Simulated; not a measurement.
Molecular dynamics of AlNH₆O (part 1 of 4)

The run: molecular dynamics of AlNH₆O. Method and program: RKS PBE0-D4/cc-pVDZ.

It belongs to a series of runs on one base structure; here: dynamics from the highest image of the converged band.

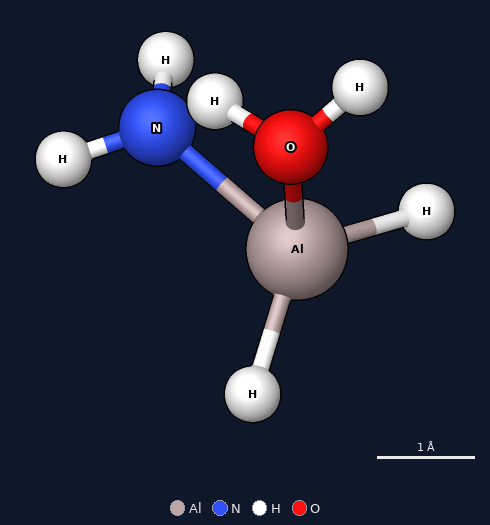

The input geometry (ball-and-stick view, seen at a tilt). Sticks mark near contacts.

## Input
```yaml
crystal:
  periodic: [false, false, false]
  atoms:
    - { symbol: Al, position_ang: [-0.023569, 0.173545, 0.146773] }
    - { symbol: "N", position_ang: [-0.028001, 0.111164, 2.078325] }
    - { symbol: H, position_ang: [-0.776867, -0.384153, 2.56115] }
    - { symbol: H, position_ang: [0.835697, -0.079095, 2.585668] }
    - { symbol: H, position_ang: [1.408547, 1.4e-05, -0.52957] }
    - { symbol: H, position_ang: [-1.392809, -0.347883, -0.496793] }
    - { symbol: O, position_ang: [-0.269333, 2.046429, 0.686379] }
    - { symbol: H, position_ang: [-1.115252, 2.485019, 0.530394] }
    - { symbol: H, position_ang: [-0.264616, 1.471462, 1.657573] }
basis:
  gaussian: { orbitals: cc-pVDZ }
hamiltonian:
  xc: pbe0
  dispersion: d4
md:
  timestep: 0.5
  n_steps: 200
  ensemble: nve
  temperature: 100.0
  initial_velocities: maxwell_boltzmann
  seed: 6855
```

Hardware: 1 thread of Arm Neoverse V1, 24 GiB of memory available, shared host.

Launch command:
```bash
dft run input.yaml --threads 1 --pin off --max-ram 2048MiB --backend cpu --events-out ev --progress --plain --runs-dir out
```

## Log
```
Engine: dft, aarch64-unknown-linux-gnu
Functional definition: PBE0
  parameter a = 0.25
  parameter kappa = 0.804
  parameter beta = 0.06672455060314922
  exchange = (1 - a)*pbe_x(kappa = kappa, mu = beta*pi^2/3) + a*exact_x
  correlation = pbe_c(beta = beta)
820 factors; integrals over basis functions are off by at most 2.7e-4 eV
mean field evaluation 1: about -10219.0642 eV, gradient 6.0e1 eV
mean field evaluation 2: about -10211.8823 eV, gradient 8.2e1 eV
mean field evaluation 4: about -10225.7551 eV, gradient 8.4e-1 eV
mean field evaluation 8: about -10225.7782 eV, gradient 1.3e-2 eV
mean field -10225.77824489 eV, -375.7904192182 hartree, gradient 5.8e-5 eV, S^2 0.000000; 0 other end points of the search recorded, 0 dependent functions left out
the calculation of the forces begins
reference -10225.77827668 eV, -375.7904203864 hartree; 17, 17 occupied and 59, 59 virtual orbitals, 820 factors
md step     0: t =     0.00 fs  T =   100.0 K  F+E_penalty+E_count = -10225.88119858 eV  E_kin = 0.090482 eV  conserved = -10225.79071658 eV  (22 SCF iters)
these checks for a lower state are left out or cut short: starts, cluster_reference, orbital_swaps, neighbouring_geometries, increment
820 factors; integrals over basis functions are off by at most 2.8e-4 eV
mean field evaluation 16: about -10225.7757 eV, gradient 5.0e-1 eV
mean field -10225.77648721 eV, -375.7903546245 hartree, gradient 7.5e-6 eV, S^2 0.000000; 0 other end points of the search recorded, 0 dependent functions left out
the calculation of the forces begins
reference -10225.77651894 eV, -375.7903557908 hartree; 17, 17 occupied and 59, 59 virtual orbitals, 820 factors
md step     1: t =     0.50 fs  T =    98.1 K  F+E_penalty+E_count = -10225.87948700 eV  E_kin = 0.088797 eV  conserved = -10225.79068992 eV  (23 SCF iters)
[... from here on the SCF iterations and repeated set-up lines of each step are left out, up to the last step ...]
md step     2: t =     1.00 fs  T =    93.1 K  F+E_penalty+E_count = -10225.87481295 eV  E_kin = 0.084202 eV  conserved = -10225.79061135 eV  (23 SCF iters)
md step     3: t =     1.50 fs  T =    86.1 K  F+E_penalty+E_count = -10225.86841098 eV  E_kin = 0.077900 eV  conserved = -10225.79051077 eV  (22 SCF iters)
md step     4: t =     2.00 fs  T =    78.9 K  F+E_penalty+E_count = -10225.86184833 eV  E_kin = 0.071419 eV  conserved = -10225.79042959 eV  (22 SCF iters)
md step     5: t =     2.50 fs  T =    72.9 K  F+E_penalty+E_count = -10225.85638827 eV  E_kin = 0.065989 eV  conserved = -10225.79039894 eV  (22 SCF iters)
md step     6: t =     3.00 fs  T =    68.6 K  F+E_penalty+E_count = -10225.85251310 eV  E_kin = 0.062090 eV  conserved = -10225.79042283 eV  (22 SCF iters)
md step     7: t =     3.50 fs  T =    65.6 K  F+E_penalty+E_count = -10225.84986593 eV  E_kin = 0.059390 eV  conserved = -10225.79047633 eV  (22 SCF iters)
md step     8: t =     4.00 fs  T =    63.1 K  F+E_penalty+E_count = -10225.84762431 eV  E_kin = 0.057101 eV  conserved = -10225.79052315 eV  (22 SCF iters)
md step     9: t =     4.50 fs  T =    60.3 K  F+E_penalty+E_count = -10225.84505543 eV  E_kin = 0.054519 eV  conserved = -10225.79053610 eV  (22 SCF iters)
md step    10: t =     5.00 fs  T =    56.8 K  F+E_penalty+E_count = -10225.84193780 eV  E_kin = 0.051428 eV  conserved = -10225.79050952 eV  (22 SCF iters)
md step    11: t =     5.50 fs  T =    53.3 K  F+E_penalty+E_count = -10225.83866118 eV  E_kin = 0.048204 eV  conserved = -10225.79045738 eV  (22 SCF iters)
md step    12: t =     6.00 fs  T =    50.4 K  F+E_penalty+E_count = -10225.83601844 eV  E_kin = 0.045615 eV  conserved = -10225.79040356 eV  (22 SCF iters)
md step    13: t =     6.50 fs  T =    49.1 K  F+E_penalty+E_count = -10225.83483477 eV  E_kin = 0.044464 eV  conserved = -10225.79037112 eV  (22 SCF iters)
md step    14: t =     7.00 fs  T =    50.0 K  F+E_penalty+E_count = -10225.83560532 eV  E_kin = 0.045231 eV  conserved = -10225.79037397 eV  (23 SCF iters)
md step    15: t =     7.50 fs  T =    52.9 K  F+E_penalty+E_count = -10225.83827266 eV  E_kin = 0.047860 eV  conserved = -10225.79041289 eV  (23 SCF iters)
md step    16: t =     8.00 fs  T =    57.2 K  F+E_penalty+E_count = -10225.84221124 eV  E_kin = 0.051736 eV  conserved = -10225.79047571 eV  (23 SCF iters)
md step    17: t =     8.50 fs  T =    61.8 K  F+E_penalty+E_count = -10225.84642551 eV  E_kin = 0.055886 eV  conserved = -10225.79053911 eV  (29 SCF iters)
md step    18: t =     9.00 fs  T =    65.6 K  F+E_penalty+E_count = -10225.84991927 eV  E_kin = 0.059344 eV  conserved = -10225.79057534 eV  (29 SCF iters)
md step    19: t =     9.50 fs  T =    68.0 K  F+E_penalty+E_count = -10225.85213255 eV  E_kin = 0.061571 eV  conserved = -10225.79056171 eV  (24 SCF iters)
md step    20: t =    10.00 fs  T =    69.4 K  F+E_penalty+E_count = -10225.85329238 eV  E_kin = 0.062801 eV  conserved = -10225.79049156 eV  (29 SCF iters)
md step    21: t =    10.50 fs  T =    70.9 K  F+E_penalty+E_count = -10225.85450713 eV  E_kin = 0.064126 eV  conserved = -10225.79038126 eV  (29 SCF iters)
md step    22: t =    11.00 fs  T =    74.3 K  F+E_penalty+E_count = -10225.85750349 eV  E_kin = 0.067236 eV  conserved = -10225.79026747 eV  (29 SCF iters)
md step    23: t =    11.50 fs  T =    81.6 K  F+E_penalty+E_count = -10225.86406610 eV  E_kin = 0.073877 eV  conserved = -10225.79018955 eV  (28 SCF iters)
md step    24: t =    12.00 fs  T =    94.2 K  F+E_penalty+E_count = -10225.87543296 eV  E_kin = 0.085262 eV  conserved = -10225.79017121 eV  (28 SCF iters)
md step    25: t =    12.50 fs  T =   112.4 K  F+E_penalty+E_count = -10225.89194360 eV  E_kin = 0.101734 eV  conserved = -10225.79020970 eV  (28 SCF iters)
md step    26: t =    13.00 fs  T =   135.7 K  F+E_penalty+E_count = -10225.91308958 eV  E_kin = 0.122804 eV  conserved = -10225.79028525 eV  (28 SCF iters)
md step    27: t =    13.50 fs  T =   163.0 K  F+E_penalty+E_count = -10225.93783208 eV  E_kin = 0.147450 eV  conserved = -10225.79038240 eV  (28 SCF iters)
md step    28: t =    14.00 fs  T =   192.7 K  F+E_penalty+E_count = -10225.96487282 eV  E_kin = 0.174365 eV  conserved = -10225.79050777 eV  (28 SCF iters)
md step    29: t =    14.50 fs  T =   223.2 K  F+E_penalty+E_count = -10225.99261619 eV  E_kin = 0.201926 eV  conserved = -10225.79069001 eV  (28 SCF iters)
md step    30: t =    15.00 fs  T =   251.8 K  F+E_penalty+E_count = -10226.01881645 eV  E_kin = 0.227858 eV  conserved = -10225.79095890 eV  (28 SCF iters)
md step    31: t =    15.50 fs  T =   275.1 K  F+E_penalty+E_count = -10226.04022907 eV  E_kin = 0.248926 eV  conserved = -10225.79130328 eV  (28 SCF iters)
md step    32: t =    16.00 fs  T =   288.7 K  F+E_penalty+E_count = -10226.05287720 eV  E_kin = 0.261255 eV  conserved = -10225.79162215 eV  (28 SCF iters)
md step    33: t =    16.50 fs  T =   289.4 K  F+E_penalty+E_count = -10226.05360133 eV  E_kin = 0.261890 eV  conserved = -10225.79171088 eV  (28 SCF iters)
md step    34: t =    17.00 fs  T =   278.1 K  F+E_penalty+E_count = -10226.04296946 eV  E_kin = 0.251613 eV  conserved = -10225.79135643 eV  (28 SCF iters)
md step    35: t =    17.50 fs  T =   262.4 K  F+E_penalty+E_count = -10226.02802574 eV  E_kin = 0.237457 eV  conserved = -10225.79056907 eV  (28 SCF iters)
md step    36: t =    18.00 fs  T =   256.2 K  F+E_penalty+E_count = -10226.02160345 eV  E_kin = 0.231837 eV  conserved = -10225.78976639 eV  (28 SCF iters)
md step    37: t =    18.50 fs  T =   272.3 K  F+E_penalty+E_count = -10226.03596206 eV  E_kin = 0.246401 eV  conserved = -10225.78956104 eV  (24 SCF iters)
md step    38: t =    19.00 fs  T =   313.8 K  F+E_penalty+E_count = -10226.07407822 eV  E_kin = 0.283893 eV  conserved = -10225.79018535 eV  (29 SCF iters)
md step    39: t =    19.50 fs  T =   370.6 K  F+E_penalty+E_count = -10226.12651239 eV  E_kin = 0.335289 eV  conserved = -10225.79122363 eV  (28 SCF iters)
md step    40: t =    20.00 fs  T =   425.9 K  F+E_penalty+E_count = -10226.17738679 eV  E_kin = 0.385356 eV  conserved = -10225.79203079 eV  (28 SCF iters)
md step    41: t =    20.50 fs  T =   465.9 K  F+E_penalty+E_count = -10226.21379637 eV  E_kin = 0.421519 eV  conserved = -10225.79227718 eV  (28 SCF iters, 3 dispersion substeps)
md step    42: t =    21.00 fs  T =   485.1 K  F+E_penalty+E_count = -10226.23100411 eV  E_kin = 0.438962 eV  conserved = -10225.79204231 eV  (28 SCF iters, 3 dispersion substeps)
md step    43: t =    21.50 fs  T =   486.4 K  F+E_penalty+E_count = -10226.23171962 eV  E_kin = 0.440148 eV  conserved = -10225.79157189 eV  (28 SCF iters, 3 dispersion substeps)
md step    44: t =    22.00 fs  T =   477.0 K  F+E_penalty+E_count = -10226.22264926 eV  E_kin = 0.431586 eV  conserved = -10225.79106361 eV  (28 SCF iters, 3 dispersion substeps)
md step    45: t =    22.50 fs  T =   465.1 K  F+E_penalty+E_count = -10226.21147079 eV  E_kin = 0.420858 eV  conserved = -10225.79061283 eV  (28 SCF iters, 3 dispersion substeps)
md step    46: t =    23.00 fs  T =   458.6 K  F+E_penalty+E_count = -10226.20521118 eV  E_kin = 0.414957 eV  conserved = -10225.79025447 eV  (29 SCF iters, 3 dispersion substeps)
md step    47: t =    23.50 fs  T =   463.7 K  F+E_penalty+E_count = -10226.20954202 eV  E_kin = 0.419528 eV  conserved = -10225.79001411 eV  (28 SCF iters, 3 dispersion substeps)
md step    48: t =    24.00 fs  T =   484.4 K  F+E_penalty+E_count = -10226.22826917 eV  E_kin = 0.438335 eV  conserved = -10225.78993391 eV  (29 SCF iters, 3 dispersion substeps)
md step    49: t =    24.50 fs  T =   522.3 K  F+E_penalty+E_count = -10226.26263294 eV  E_kin = 0.472560 eV  conserved = -10225.79007291 eV  (28 SCF iters, 3 dispersion substeps)
md step    50: t =    25.00 fs  T =   574.6 K  F+E_penalty+E_count = -10226.31041877 eV  E_kin = 0.519930 eV  conserved = -10225.79048903 eV  (28 SCF iters, 3 dispersion substeps)
md step    51: t =    25.50 fs  T =   634.4 K  F+E_penalty+E_count = -10226.36517632 eV  E_kin = 0.573976 eV  conserved = -10225.79120072 eV  (28 SCF iters, 3 dispersion substeps)
md step    52: t =    26.00 fs  T =   689.7 K  F+E_penalty+E_count = -10226.41616689 eV  E_kin = 0.624047 eV  conserved = -10225.79211997 eV  (28 SCF iters, 3 dispersion substeps)
md step    53: t =    26.50 fs  T =   726.2 K  F+E_penalty+E_count = -10226.45005555 eV  E_kin = 0.657089 eV  conserved = -10225.79296670 eV  (28 SCF iters, 3 dispersion substeps)
md step    54: t =    27.00 fs  T =   731.9 K  F+E_penalty+E_count = -10226.45548189 eV  E_kin = 0.662229 eV  conserved = -10225.79325321 eV  (28 SCF iters, 3 dispersion substeps)
md step    55: t =    27.50 fs  T =   705.0 K  F+E_penalty+E_count = -10226.43037557 eV  E_kin = 0.637858 eV  conserved = -10225.79251747 eV  (24 SCF iters, 3 dispersion substeps)
md step    56: t =    28.00 fs  T =   660.1 K  F+E_penalty+E_count = -10226.38814139 eV  E_kin = 0.597269 eV  conserved = -10225.79087217 eV  (27 SCF iters, 3 dispersion substeps)
md step    57: t =    28.50 fs  T =   625.0 K  F+E_penalty+E_count = -10226.35486783 eV  E_kin = 0.565515 eV  conserved = -10225.78935326 eV  (27 SCF iters, 3 dispersion substeps)
md step    58: t =    29.00 fs  T =   623.8 K  F+E_penalty+E_count = -10226.35364009 eV  E_kin = 0.564448 eV  conserved = -10225.78919187 eV  (28 SCF iters, 3 dispersion substeps)
md step    59: t =    29.50 fs  T =   659.2 K  F+E_penalty+E_count = -10226.38695588 eV  E_kin = 0.596477 eV  conserved = -10225.79047907 eV  (28 SCF iters, 3 dispersion substeps)
md step    60: t =    30.00 fs  T =   711.0 K  F+E_penalty+E_count = -10226.43542477 eV  E_kin = 0.643335 eV  conserved = -10225.79208956 eV  (27 SCF iters, 3 dispersion substeps)
md step    61: t =    30.50 fs  T =   752.4 K  F+E_penalty+E_count = -10226.47377658 eV  E_kin = 0.680810 eV  conserved = -10225.79296687 eV  (27 SCF iters, 3 dispersion substeps)
md step    62: t =    31.00 fs  T =   766.8 K  F+E_penalty+E_count = -10226.48676312 eV  E_kin = 0.693846 eV  conserved = -10225.79291701 eV  (27 SCF iters, 3 dispersion substeps)
md step    63: t =    31.50 fs  T =   752.5 K  F+E_penalty+E_count = -10226.47314230 eV  E_kin = 0.680834 eV  conserved = -10225.79230833 eV  (27 SCF iters, 3 dispersion substeps)
md step    64: t =    32.00 fs  T =   717.7 K  F+E_penalty+E_count = -10226.44092386 eV  E_kin = 0.649382 eV  conserved = -10225.79154144 eV  (27 SCF iters, 3 dispersion substeps)
md step    65: t =    32.50 fs  T =   674.8 K  F+E_penalty+E_count = -10226.40138140 eV  E_kin = 0.610542 eV  conserved = -10225.79083972 eV  (27 SCF iters, 3 dispersion substeps)
md step    66: t =    33.00 fs  T =   635.5 K  F+E_penalty+E_count = -10226.36531890 eV  E_kin = 0.575025 eV  conserved = -10225.79029346 eV  (27 SCF iters, 3 dispersion substeps)
md step    67: t =    33.50 fs  T =   609.4 K  F+E_penalty+E_count = -10226.34133073 eV  E_kin = 0.551381 eV  conserved = -10225.78994946 eV  (27 SCF iters, 3 dispersion substeps)
md step    68: t =    34.00 fs  T =   602.3 K  F+E_penalty+E_count = -10226.33483924 eV  E_kin = 0.544978 eV  conserved = -10225.78986154 eV  (27 SCF iters, 3 dispersion substeps)
md step    69: t =    34.50 fs  T =   615.7 K  F+E_penalty+E_count = -10226.34716456 eV  E_kin = 0.557070 eV  conserved = -10225.79009427 eV  (27 SCF iters, 3 dispersion substeps)
md step    70: t =    35.00 fs  T =   645.3 K  F+E_penalty+E_count = -10226.37456506 eV  E_kin = 0.583873 eV  conserved = -10225.79069177 eV  (27 SCF iters, 3 dispersion substeps)
md step    71: t =    35.50 fs  T =   681.0 K  F+E_penalty+E_count = -10226.40774917 eV  E_kin = 0.616138 eV  conserved = -10225.79161095 eV  (27 SCF iters, 3 dispersion substeps)
md step    72: t =    36.00 fs  T =   707.6 K  F+E_penalty+E_count = -10226.43288658 eV  E_kin = 0.640262 eV  conserved = -10225.79262448 eV  (27 SCF iters, 3 dispersion substeps)
md step    73: t =    36.50 fs  T =   709.8 K  F+E_penalty+E_count = -10226.43548264 eV  E_kin = 0.642223 eV  conserved = -10225.79325933 eV  (25 SCF iters, 3 dispersion substeps)
md step    74: t =    37.00 fs  T =   679.4 K  F+E_penalty+E_count = -10226.40771078 eV  E_kin = 0.614768 eV  conserved = -10225.79294326 eV  (27 SCF iters, 3 dispersion substeps)
md step    75: t =    37.50 fs  T =   624.4 K  F+E_penalty+E_count = -10226.35651180 eV  E_kin = 0.564991 eV  conserved = -10225.79152041 eV  (27 SCF iters, 3 dispersion substeps)
md step    76: t =    38.00 fs  T =   569.2 K  F+E_penalty+E_count = -10226.30481235 eV  E_kin = 0.515020 eV  conserved = -10225.78979265 eV  (27 SCF iters, 3 dispersion substeps)
md step    77: t =    38.50 fs  T =   541.4 K  F+E_penalty+E_count = -10226.27900401 eV  E_kin = 0.489891 eV  conserved = -10225.78911287 eV  (27 SCF iters, 3 dispersion substeps)
md step    78: t =    39.00 fs  T =   552.0 K  F+E_penalty+E_count = -10226.28945308 eV  E_kin = 0.499470 eV  conserved = -10225.78998265 eV  (27 SCF iters, 3 dispersion substeps)
md step    79: t =    39.50 fs  T =   587.8 K  F+E_penalty+E_count = -10226.32336675 eV  E_kin = 0.531860 eV  conserved = -10225.79150695 eV  (26 SCF iters, 3 dispersion substeps)
md step    80: t =    40.00 fs  T =   624.2 K  F+E_penalty+E_count = -10226.35730050 eV  E_kin = 0.564771 eV  conserved = -10225.79252937 eV  (27 SCF iters, 3 dispersion substeps)
md step    81: t =    40.50 fs  T =   642.6 K  F+E_penalty+E_count = -10226.37415967 eV  E_kin = 0.581478 eV  conserved = -10225.79268201 eV  (27 SCF iters, 3 dispersion substeps)
md step    82: t =    41.00 fs  T =   638.2 K  F+E_penalty+E_count = -10226.36966250 eV  E_kin = 0.577413 eV  conserved = -10225.79224978 eV  (27 SCF iters, 3 dispersion substeps)
md step    83: t =    41.50 fs  T =   616.0 K  F+E_penalty+E_count = -10226.34899392 eV  E_kin = 0.557385 eV  conserved = -10225.79160867 eV  (27 SCF iters, 3 dispersion substeps)
md step    84: t =    42.00 fs  T =   586.1 K  F+E_penalty+E_count = -10226.32131717 eV  E_kin = 0.530343 eV  conserved = -10225.79097451 eV  (26 SCF iters, 3 dispersion substeps)
md step    85: t =    42.50 fs  T =   559.0 K  F+E_penalty+E_count = -10226.29622138 eV  E_kin = 0.505781 eV  conserved = -10225.79044011 eV  (27 SCF iters, 3 dispersion substeps)
md step    86: t =    43.00 fs  T =   543.6 K  F+E_penalty+E_count = -10226.28196653 eV  E_kin = 0.491898 eV  conserved = -10225.79006867 eV  (26 SCF iters, 3 dispersion substeps)
md step    87: t =    43.50 fs  T =   546.3 K  F+E_penalty+E_count = -10226.28428301 eV  E_kin = 0.494346 eV  conserved = -10225.78993688 eV  (27 SCF iters, 3 dispersion substeps)
md step    88: t =    44.00 fs  T =   569.1 K  F+E_penalty+E_count = -10226.30508818 eV  E_kin = 0.514961 eV  conserved = -10225.79012684 eV  (27 SCF iters, 3 dispersion substeps)
md step    89: t =    44.50 fs  T =   608.5 K  F+E_penalty+E_count = -10226.34123988 eV  E_kin = 0.550553 eV  conserved = -10225.79068657 eV  (27 SCF iters, 3 dispersion substeps)
md step    90: t =    45.00 fs  T =   654.7 K  F+E_penalty+E_count = -10226.38395039 eV  E_kin = 0.592384 eV  conserved = -10225.79156619 eV  (27 SCF iters, 3 dispersion substeps)
md step    91: t =    45.50 fs  T =   693.3 K  F+E_penalty+E_count = -10226.41985169 eV  E_kin = 0.627315 eV  conserved = -10225.79253644 eV  (27 SCF iters, 3 dispersion substeps)
md step    92: t =    46.00 fs  T =   709.2 K  F+E_penalty+E_count = -10226.43483800 eV  E_kin = 0.641683 eV  conserved = -10225.79315452 eV  (24 SCF iters, 3 dispersion substeps)
md step    93: t =    46.50 fs  T =   694.0 K  F+E_penalty+E_count = -10226.42090840 eV  E_kin = 0.627988 eV  conserved = -10225.79292075 eV  (27 SCF iters, 3 dispersion substeps)
md step    94: t =    47.00 fs  T =   653.8 K  F+E_penalty+E_count = -10226.38326467 eV  E_kin = 0.591536 eV  conserved = -10225.79172910 eV  (27 SCF iters, 3 dispersion substeps)
md step    95: t =    47.50 fs  T =   608.7 K  F+E_penalty+E_count = -10226.34103751 eV  E_kin = 0.550760 eV  conserved = -10225.79027742 eV  (27 SCF iters, 3 dispersion substeps)
md step    96: t =    48.00 fs  T =   582.2 K  F+E_penalty+E_count = -10226.31646909 eV  E_kin = 0.526793 eV  conserved = -10225.78967644 eV  (27 SCF iters, 3 dispersion substeps)
md step    97: t =    48.50 fs  T =   584.1 K  F+E_penalty+E_count = -10226.31884843 eV  E_kin = 0.528530 eV  conserved = -10225.79031865 eV  (27 SCF iters, 3 dispersion substeps)
md step    98: t =    49.00 fs  T =   604.9 K  F+E_penalty+E_count = -10226.33881754 eV  E_kin = 0.547327 eV  conserved = -10225.79149014 eV  (27 SCF iters, 3 dispersion substeps)
md step    99: t =    49.50 fs  T =   625.6 K  F+E_penalty+E_count = -10226.35830574 eV  E_kin = 0.566020 eV  conserved = -10225.79228563 eV  (27 SCF iters, 3 dispersion substeps)
md step   100: t =    50.00 fs  T =   631.5 K  F+E_penalty+E_count = -10226.36385612 eV  E_kin = 0.571432 eV  conserved = -10225.79242459 eV  (27 SCF iters, 3 dispersion substeps)
md step   101: t =    50.50 fs  T =   618.4 K  F+E_penalty+E_count = -10226.35162412 eV  E_kin = 0.559498 eV  conserved = -10225.79212629 eV  (28 SCF iters, 3 dispersion substeps)
md step   102: t =    51.00 fs  T =   589.3 K  F+E_penalty+E_count = -10226.32486841 eV  E_kin = 0.533210 eV  conserved = -10225.79165800 eV  (28 SCF iters, 3 dispersion substeps)
md step   103: t =    51.50 fs  T =   551.4 K  F+E_penalty+E_count = -10226.29009372 eV  E_kin = 0.498943 eV  conserved = -10225.79115088 eV  (28 SCF iters, 3 dispersion substeps)
```

The PBE0-D4/cc-pVDZ dynamics run behind this (9 atoms in its input) needed 8.4 min of wall time on one thread of Arm Neoverse V1. The machine was shared with other jobs. The program was a development build.
